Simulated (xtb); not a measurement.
## Run report: FeCl6 (charge −4), calculation of the molecule and its ions

FeCl6, charge −4, multiplicity 5, computed with GFN2-xTB (xtb 6.7.1).

The geometry was optimised with GFN2-xTB.

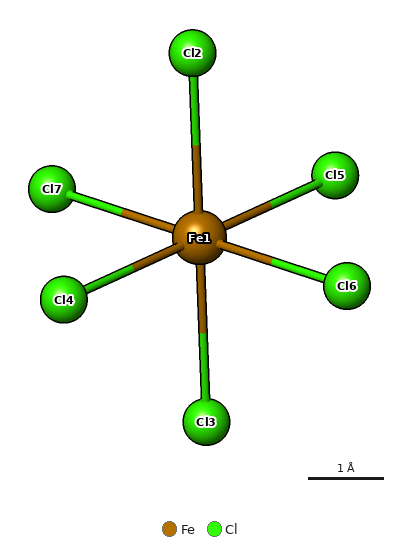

Figure 1. The input geometry (ball-and-stick view, seen at a tilt; atoms are numbered from 1 in the order of the input). Sticks mark near contacts. Bond lengths as drawn: Cl–Fe 2.69 to 2.70 Å.

Input (mol.coord):
```
$coord
      0.000718095927     -0.001001554846      0.000491328792  fe
     -0.041800741877     -0.022752302540      5.090903282481  cl
      0.042027509012      0.022317665532     -5.091904837327  cl
      5.090204083814      0.012188733504      0.042197584363  cl
     -5.092585138731     -0.011943069108     -0.041725152832  cl
     -0.011546226621      5.092660727776      0.022449946361  cl
      0.012963521215     -5.091470200318     -0.022412151838  cl
$end
```

Launched with:
```bash
xtb --gfn 2 --acc 100 --chrg -4 -u 4 --vipea -- mol.coord > run.log
```

Log:
```
* xtb version 6.7.1
   ID    Z sym.   atoms
    1   26 fe     1
    2   17 cl     2-7

           -------------------------------------------------
          |                Calculation Setup                |
           -------------------------------------------------

          program call               : xtb --gfn 2 --acc 100 --chrg -4 -u 4 --vipea -- mol.coord
          coordinate file            : mol.coord
          omp threads                :                     1

molecular fragmentation (1/2 indicates fragments):
1111222
# atoms in fragment 1/2:     4     3
 fragment masses (1/2) :      162.20      106.36
CMA distance (Bohr)    :   2.810
constraining FC (au)   :  0.0500

           -------------------------------------------------
          |                 G F N 2 - x T B                 |
           -------------------------------------------------

      * Hamiltonian:
        H0-scaling (s, p, d)           1.850000    2.230000    2.230000
        zeta-weighting                 0.500000
      * Dispersion:
        s8                             2.700000
        a1                             0.520000
        a2                             5.000000
        s9                             5.000000
      * Repulsion:
        kExp                           1.500000    1.000000
        rExp                           1.000000
      * Coulomb:
        alpha                          2.000000
        third order                    shell-resolved
        anisotropic                    true
        a3                             3.000000
        a5                             4.000000
        cn-shift                       1.200000
        cn-exp                         4.000000
        max-rad                        5.000000

          ...................................................
          :                      SETUP                      :
          :.................................................:
          :  # basis functions                  70          :
          :  # atomic orbitals                  63          :
          :  # shells                           21          :
          :  # electrons                        54          :
          :  max. iterations                   250          :
          :  Hamiltonian                  GFN2-xTB          :
          :  restarted?                      false          :
          :  GBSA solvation                  false          :
          :  PC potential                    false          :
          :  electronic temp.          300.0000000     K    :
          :  accuracy                  100.0000000          :
          :  -> integral cutoff          0.2000000E+02      :
          :  -> integral neglect         0.1000000E-05      :
          :  -> SCF convergence          0.1000000E-03 Eh   :
          :  -> wf. convergence          0.1000000E-01 e    :
          :  Broyden damping             0.4000000          :
          :  net charge                         -4          :
          :  unpaired electrons                  4          :
          ...................................................

 iter      E             dE          RMSdq      gap      omega  full diag
   1    -30.9744257 -0.309744E+02  0.709E+00    9.13       0.0  T
   2    -30.9810435 -0.661776E-02  0.461E+00   10.26       1.0  T
   3    -30.9863551 -0.531165E-02  0.878E-01   11.88       1.0  T
   4    -30.9870282 -0.673031E-03  0.417E-01   11.41       1.0  T
   5    -30.9871311 -0.102936E-03  0.288E-01   11.45       1.0  T
   6    -30.9872719 -0.140811E-03  0.101E-01   11.56       1.0  T
   7    -30.9872780 -0.612951E-05  0.581E-02   11.57       1.0  T
   8    -30.9872827 -0.465025E-05  0.295E-03   11.59      12.8  T

   *** convergence criteria satisfied after 8 iterations ***

         #    Occupation            Energy/Eh            Energy/eV
      -------------------------------------------------------------
         1        2.0000           -0.5310544             -14.4507
       ...           ...                  ...                  ...
        23        2.0000            0.1062116               2.8902
        24        2.0000            0.1062153               2.8903
        25        1.3334            0.1684217               4.5830
        26        1.3333            0.1684218               4.5830
        27        1.3333            0.1684220               4.5830
        28        1.0000            0.1785289               4.8580
        29        1.0000            0.1785378               4.8583 (HOMO)
        30                          0.6044732              16.4486 (LUMO)
        31                          0.6044748              16.4486
        32                          0.6044749              16.4486
        33                          0.6094547              16.5841
        34                          0.6094767              16.5847
       ...                                ...                  ...
        63                          1.0370439              28.2194
      -------------------------------------------------------------
                  HL-Gap            0.4259354 Eh           11.5903 eV
             Fermi-level            0.2796344 Eh            7.6092 eV

 SCC (total)                   0 d,  0 h,  0 min,  0.025 sec
 SCC setup                      ...        0 min,  0.000 sec (  0.460%)
 Dispersion                     ...        0 min,  0.000 sec (  0.106%)
 classical contributions        ...        0 min,  0.000 sec (  0.063%)
 integral evaluation            ...        0 min,  0.004 sec ( 14.753%)
 iterations                     ...        0 min,  0.010 sec ( 38.994%)
 molecular gradient             ...        0 min,  0.011 sec ( 42.723%)
 printout                       ...        0 min,  0.001 sec (  2.788%)

         :::::::::::::::::::::::::::::::::::::::::::::::::::::
         ::                     SUMMARY                     ::
         :::::::::::::::::::::::::::::::::::::::::::::::::::::
         :: total energy             -30.987132675333 Eh    ::
         :: gradient norm              0.000042543206 Eh/a0 ::
         :: HOMO-LUMO gap             11.590292956712 eV    ::
         ::.................................................::
         :: SCC energy               -30.987234329438 Eh    ::
         :: -> isotropic ES            1.257888127089 Eh    ::
         :: -> anisotropic ES         -0.117407757845 Eh    ::
         :: -> anisotropic XC         -0.080377584446 Eh    ::
         :: -> dispersion             -0.009325320178 Eh    ::
         :: repulsion energy           0.000101654105 Eh    ::
         :: add. restraining           0.000000000000 Eh    ::
         :: total charge              -4.000000000000 e     ::
         :::::::::::::::::::::::::::::::::::::::::::::::::::::

           -------------------------------------------------
          |        vertical delta SCC IP calculation        |
           -------------------------------------------------

 iter      E             dE          RMSdq      gap      omega  full diag
   1    -30.9905733 -0.309906E+02  0.360E+00    0.00       0.0  T
   2    -30.0089154  0.981658E+00  0.140E+01    0.00       1.0  T
   3    -31.0522377 -0.104332E+01  0.165E+00    0.00       1.0  T
   4    -31.0451903  0.704737E-02  0.257E+00    0.00       1.0  T
   5    -31.0577400 -0.125497E-01  0.161E+00    0.00       1.0  T
   6    -31.0554775  0.226247E-02  0.185E+00    0.00       1.0  T
   7    -31.0596741 -0.419658E-02  0.156E+00    0.00       1.0  T
   8    -31.0690062 -0.933205E-02  0.652E-01    0.00       1.0  T
   9    -31.0704805 -0.147432E-02  0.340E-01    0.00       1.0  T
  10    -31.0707623 -0.281853E-03  0.237E-01    0.00       1.0  T
  11    -31.0709338 -0.171499E-03  0.141E-01    0.00       1.0  T
  12    -31.0710239 -0.901030E-04  0.306E-02    0.00       1.2  T
  13    -31.0710273 -0.334419E-05  0.148E-02    0.00       2.6  T
     SCC iter.                  ...        0 min,  0.014 sec
     gradient                   ...        0 min,  0.008 sec
------------------------------------------------------------------------
empirical IP shift (eV):    4.8455
delta SCC IP (eV):   -7.1243
------------------------------------------------------------------------
           -------------------------------------------------
          |        vertical delta SCC EA calculation        |
           -------------------------------------------------

 iter      E             dE          RMSdq      gap      omega  full diag
   1    -30.4407146 -0.304407E+02  0.627E+00   12.18       0.0  T
   2    -30.6479443 -0.207230E+00  0.235E+00    8.61       1.0  T
   3    -30.6549269 -0.698266E-02  0.172E+00    7.78       1.0  T
   4    -30.6594665 -0.453960E-02  0.103E+00    6.99       1.0  T
   5    -30.6602607 -0.794208E-03  0.216E-01    7.32       1.0  T
   6    -30.6602952 -0.345249E-04  0.127E-01    7.30       1.0  T
   7    -30.6603211 -0.258787E-04  0.526E-02    7.22       1.0  T
   8    -30.6603222 -0.103821E-05  0.504E-03    7.16       7.5  T
     SCC iter.                  ...        0 min,  0.010 sec
     gradient                   ...        0 min,  0.007 sec
------------------------------------------------------------------------
empirical EA shift (eV):    4.8455
delta SCC EA (eV):  -13.7426
------------------------------------------------------------------------
           -------------------------------------------------
          |                Property Printout                |
           -------------------------------------------------

    * Orbital Energies and Occupations

         #    Occupation            Energy/Eh            Energy/eV
      -------------------------------------------------------------
         1        2.0000           -0.3730623             -10.1515
       ...           ...                  ...                  ...
        17        2.0000            0.2629583               7.1555
        18        2.0000            0.2629635               7.1556
        19        2.0000            0.2646827               7.2024
        20        2.0000            0.2646829               7.2024
        21        2.0000            0.2646849               7.2024
        22        2.0000            0.2673557               7.2751
        23        2.0000            0.2715912               7.3904
        24        2.0000            0.2715981               7.3906
        25        1.6666            0.5012083              13.6386
        26        1.6662            0.5012102              13.6386
        27        1.6660            0.5012108              13.6386
        28        1.0006            0.5089119              13.8482
        29        1.0006            0.5089184              13.8484 (HOMO)
        30                          0.7719717              21.0064 (LUMO)
        31                          0.7719755              21.0065
        32                          0.7719809              21.0067
        33                          0.7719817              21.0067
        34                          0.7720161              21.0076
        35                          0.7720302              21.0080
        36                          0.7720421              21.0083
        37                          0.7720506              21.0086
        38                          0.7720534              21.0086
        39                          0.7720545              21.0087
        40                          0.7720638              21.0089
       ...                                ...                  ...
        63                          1.2403746              33.7523
      -------------------------------------------------------------
                  HL-Gap            0.2630533 Eh            7.1580 eV
             Fermi-level            0.5711558 Eh           15.5419 eV

     #   Z          covCN         q      C6AA      α(0)
     1  26 fe       2.485     0.099     5.424     7.513
     2  17 cl       0.415    -0.849   124.157    16.993
     3  17 cl       0.414    -0.850   124.135    16.991
     4  17 cl       0.416    -0.849   124.168    16.994
     5  17 cl       0.413    -0.850   124.125    16.990
     6  17 cl       0.413    -0.850   124.121    16.990
     7  17 cl       0.415    -0.849   124.157    16.993

 Mol. C6AA /au·bohr⁶  :       4664.421671
 Mol. C8AA /au·bohr⁸  :     198836.486093
 Mol. α(0) /au        :        109.463073

Wiberg/Mayer (AO) data.
largest (>0.10) Wiberg bond orders for each atom

 ---------------------------------------------------------------------------
     #   Z sym  total        # sym  WBO       # sym  WBO       # sym  WBO
 ---------------------------------------------------------------------------
     1  26 fe   1.544 --     4 cl   0.258     7 cl   0.258     2 cl   0.258
                             3 cl   0.257     5 cl   0.257     6 cl   0.257
     2  17 cl   0.267 --     1 fe   0.258
     3  17 cl   0.266 --     1 fe   0.257
     4  17 cl   0.267 --     1 fe   0.258
     5  17 cl   0.266 --     1 fe   0.257
     6  17 cl   0.266 --     1 fe   0.257
     7  17 cl   0.267 --     1 fe   0.258
 ---------------------------------------------------------------------------

molecular dipole:
                 x           y           z       tot (Debye)
 q only:        0.003      -0.003       0.002
   full:        0.002      -0.002       0.001       0.007
molecular quadrupole (traceless):
                xx          xy          yy          xz          yz          zz
 q only:        0.006       0.000      -0.011       0.000       0.000       0.005
  q+dip:        0.006       0.000      -0.012       0.000       0.000       0.005
   full:        0.007       0.000      -0.012       0.000       0.000       0.005

           -------------------------------------------------
          | TOTAL ENERGY              -30.660172157541 Eh   |
          | GRADIENT NORM               0.050469572632 Eh/α |
          | HOMO-LUMO GAP               7.158045538842 eV   |
           -------------------------------------------------

------------------------------------------------------------------------
------------------------------------------------------------------------
 total:
 *  cpu-time:     0 d,  0 h,  0 min,  0.091 sec
 * ratio c/w:     0.995 speedup
 SCF:
 *  cpu-time:     0 d,  0 h,  0 min,  0.075 sec
 * ratio c/w:     0.994 speedup
```

Key numbers:

```json
{"quantity": "outcome", "value": "converged"}
{"quantity": "electrons treated", "value": "54"}
{"quantity": "total energy", "value": "−30.987133 hartree"}
{"quantity": "dispersion energy", "value": "−0.009325 hartree"}
{"quantity": "basis functions", "value": "70"}
{"quantity": "hardware", "value": "1 thread of Intel Xeon @ 2.50GHz (Skylake/Cascade Lake), 189 GiB of memory available, shared host"}
{"quantity": "peak memory", "value": "0.072 GiB"}
```

Remarks:

Settings chosen away from the usual ones: method = gfn2-xtb; task = vipea; x = {"accuracy": 100}; geo = {"prev": "A"}. These settings are looser than, or depart from, a standard set-up, so the numbers are not reference values for this system. The record of the run, not the program, notes: no spin polarisation: high-spin states lie too high.
